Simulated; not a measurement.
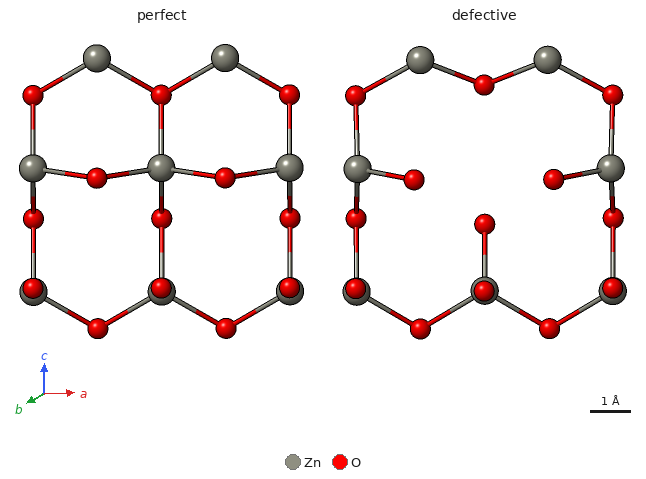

Left: perfect ZnO. Right: the same region with one point defect, after relaxing the atoms in a supercell of 96 sites. The picture is a ball-and-stick view of the atoms within 4.6 Å of one point, in a slice 3.4 Å thick across the line of sight, seen from a free direction.

The calculation used DFT, PBEsol, PAW, plane waves. (plane-wave cutoff 420 eV; k-point mesh 1 × 1 × 1; no spin polarisation) Fermi-Dirac smearing of 0.01 eV. The axes drawn are those of the host's conventional cell.

Which defect is it?

Answer. A zinc atom is taken out (a vacancy).

The charge state of the cell is 0.

What does the relaxation do around it?

Answer. Around the empty Zn site the host had 4 O at 1.97 Å; after relaxation the nearest atoms are 4 O at 2.15 to 2.25 Å. Of the host's atoms, an oxygen atom moves furthest from its site, by 0.27 Å.

The PBEsol relaxation behind this (95 atoms in its input) needed 60 s of wall time on one NVIDIA H100 GPU, with 2 threads of AMD EPYC 7R13. The machine was shared, and the program was a development build.
